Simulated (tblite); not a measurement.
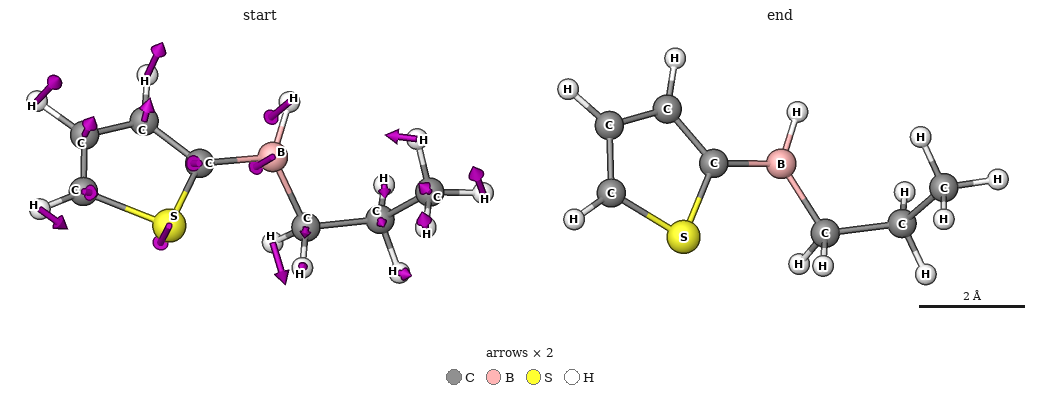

The structure of C$_{7}$H$_{11}$BS before (left) and after (right) a relaxation, at one scale. The purple arrows give the displacements, 2 times their true length.

A ball-and-stick model, seen at a tilt.

The calculation used GFN2-xTB geometry optimisation, gas phase in tblite 0.8.0. 

**What changed between the two?**

The atom that moves furthest after the best rigid fit is an H atom (0.63 Å). By element the largest moves are H 0.63 Å, S 0.58 Å, B 0.49 Å, C 0.29 Å. Near-neighbour distances that change, for instance: C–S 1.777 → 1.709 Å, C–C 1.350 → 1.404 Å, C–H 1.125 → 1.076 Å, C–C 1.341 → 1.378 Å. Among the angles between lasting bonds that change: S–C–H 131.6° → 119.7°, C–C–S 101.7° → 112.2°, B–C–S 129.3° → 122.8°. Among other motions, torsion angles change about B–C by about 30°. Over 103 geometry steps the energy falls by 0.872 eV.

Cost: the GFN2-xTB geometry optimisation behind this (20 atoms in its input) took 1.4 s of wall time on one thread of Arm Neoverse N1, with a peak memory of 0.18 GiB. The host was shared, so the time is rough.
